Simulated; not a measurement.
## Two runs on C2HCl2FZr

System: C2HCl2FZr.
Method of the first run: RKS SPW92 (LDA)/def2-TZVPP.

The geometry comes from this level: PBE0-D4/def2-TZVP. Text and figures count atoms from 1; the logs count them from 0 in places.

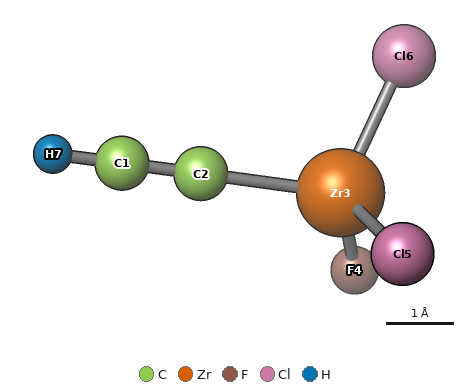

**Figure 1.** The structure (ball-and-stick view, seen at a tilt; atoms are numbered from 1 in the order of the input). Sticks mark near contacts.

### Input, the first run
```yaml
crystal:
  periodic: [false, false, false]
  atoms:
    - {symbol: C, position_ang: [1.640440, -1.328483, 0.765260]}
    - {symbol: C, position_ang: [0.738204, -0.630677, 0.345722]}
    - {symbol: Zr, position_ang: [-0.869714, 0.598493, -0.403730]}
    - {symbol: F, position_ang: [-2.246925, -0.528660, -1.009404]}
    - {symbol: Cl, position_ang: [-0.055366, 1.885931, -2.162539]}
    - {symbol: Cl, position_ang: [-1.639837, 1.944738, 1.330820]}
    - {symbol: H, position_ang: [2.433188, -1.941342, 1.133850]}
basis:
  gaussian: {orbitals: def2-TZVPP}
hamiltonian: {xc: lda}
output: {orbitals: {seedname: orbitals}}
```

Launched with:
```bash
dft run in.yaml --threads 4 --pin off --events-out ev --progress --plain --max-ram 10444MiB
```

Hardware: 4 threads of Arm Neoverse V1, 23 GiB of memory available, shared host.

### Output (the first run)
```
Functional definition: SPW92
  exchange = slater_x
  correlation = pw_c
1475 factors; their error is unknown
mean field evaluation 1: about -31009.9268 eV, gradient 6.9e1 eV
mean field evaluation 2: about -30860.0142 eV, gradient 2.3e2 eV
mean field evaluation 4: about -31014.3901 eV, gradient 4.9e1 eV
mean field evaluation 8: about -31020.6573 eV, gradient 4.7e-1 eV
mean field evaluation 16: about -31020.6347 eV, gradient 2.6e-3 eV
mean field -31020.63471682 eV, -1139.9872993016 hartree, gradient 1.4e-5 eV, S^2 0.000000; 0 other end points of the search recorded, 0 dependent functions left out
reference -31020.63477847 eV, -1139.9873015672 hartree; 34, 34 occupied and 213, 213 virtual orbitals, 1475 factors
Total energy: -31020.63477847 eV, -1139.9873015672 hartree
```

The input of the second run differs as follows (lines with − go, lines with + come):
```diff
-hamiltonian: {xc: lda}
+hamiltonian: {xc: {name: BLYP}, dispersion: d4}
```

How does the second run compare with the first run?

The total energies belong to different models, so their difference says nothing on which is more stable or more accurate. The HOMO goes from −7.77 to −7.36 eV. The LUMO goes from −3.69 to −3.29 eV. On the same kind of shared host the second run took about 1.4 times as long.

### Output (the second run)
```
Functional definition: BLYP
  parameter beta = 0.0042
  parameter a = 0.04918
  parameter b = 0.132
  parameter c = 0.2533
  parameter d = 0.349
  exchange = b88_x(beta = beta)
  correlation = lyp_c(a = a, b = b, c = c, d = d)
1475 factors; their error is unknown
mean field evaluation 1: about -31127.7783 eV, gradient 7.3e1 eV
mean field evaluation 2: about -30957.5722 eV, gradient 2.5e2 eV
mean field evaluation 4: about -31132.5119 eV, gradient 5.2e1 eV
mean field evaluation 8: about -31139.5425 eV, gradient 5.5e-1 eV
mean field evaluation 16: about -31139.5194 eV, gradient 2.1e-3 eV
mean field -31139.51944473 eV, -1144.3562324693 hartree, gradient 5.9e-5 eV, S^2 0.000000; 0 other end points of the search recorded, 0 dependent functions left out
reference -31139.51987652 eV, -1144.3562483373 hartree; 34, 34 occupied and 213, 213 virtual orbitals, 1475 factors
Total energy: -31139.95380599 eV, -1144.3721949512 hartree
```

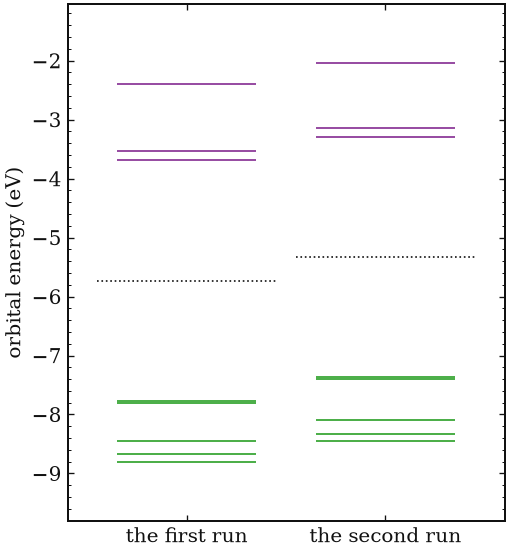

**Figure 2.** The five highest filled and three lowest empty orbital energies of the two runs; the dotted lines part filled from empty levels. The HOMO–LUMO gap is 4.08 eV in the first run and 4.07 eV in the second run.

### The two runs side by side

```tsv
quantity	the first run	the second run
outcome	converged	converged
total energy (hartree)	−1139.987302	−1144.372195
HOMO (eV)	−7.77	−7.36
LUMO (eV)	−3.69	−3.29
basis functions	247	247
wall time (shared host)	2.1 s	3 s
```
